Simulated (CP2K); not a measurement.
# F 1s spectrum of cis-1,2-difluoroethylene

The F K edge of one free molecule of cis-1,2-difluoroethylene (C₂H₂F₂), computed by linear-response time-dependent DFT in CP2K (PBE with 45 % exact exchange, aug-cc-pVTZ basis) at a relaxed geometry; the core level is corrected by the GW2X method. Each line is drawn as a Gaussian of 0.5 eV full width. The dashed line marks the ionisation threshold.

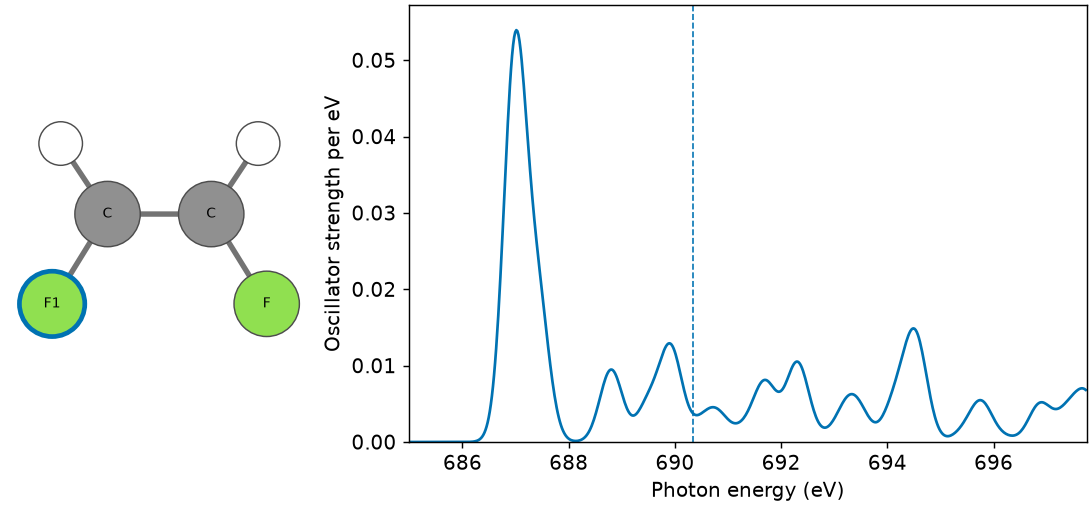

The first maximum lies at 687.0 eV, 3.3 eV below the threshold at 690.3 eV. F1 stands for two atoms with the same bonds; the curves are for one atom. Measured lines are widened by vibrations, which aren't included, and lines and thresholds may lie up to about 3 eV away. Above the threshold the continuum is cut into single lines by the finite basis, so their positions mean little.

Run time: 32 s on 2 threads of Arm Neoverse V1, shared host (CP2K, core-level spectrum, PBEh(45%), all-electron, C2H2F2, 6 atoms, basis aug-cc-pVTZ).
